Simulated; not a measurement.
# How the atoms sit in BaS

BaS (space group P6₃/mmc, No. 194); a = 4.376 Å and c = 7.684 Å. Cell and atoms were relaxed with PBEsol.

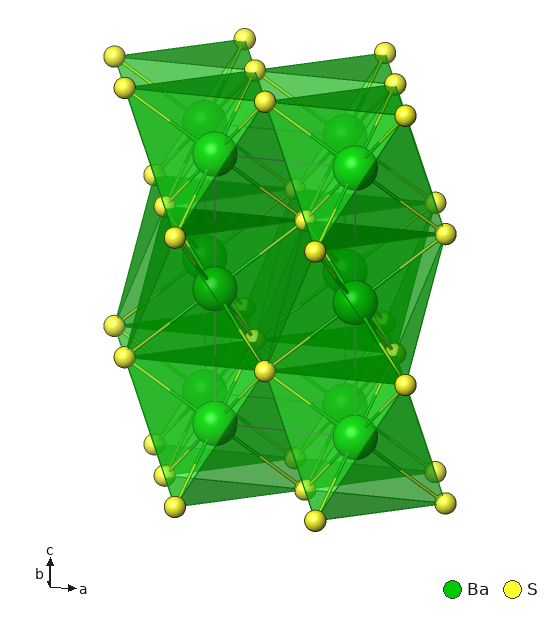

The Ba atoms sit inside the shaded polyhedra. Thin lines mark the conventional cell. Atoms beyond the cell are drawn where they complete the neighbours of those inside.

Around each Ba lie six S, at the corners of an octahedron, 3.17 Å away. The BaS₆ octahedra share faces, edges and corners with one another. Each S is bound to six Ba. The bonds link all atoms into one three-dimensional net.

With 2 formula units in a cell of 127.4 Å³ the density is 4.41 g/cm³. The structure was constructed for the calculation and doesn't come from an experiment.

Measured cost: 2.5 s on 4 threads of Arm Neoverse V2, shared host (cell relaxation, PBEsol, BaS, 4 atoms, k-mesh 6×6×4, cutoff 420 eV).
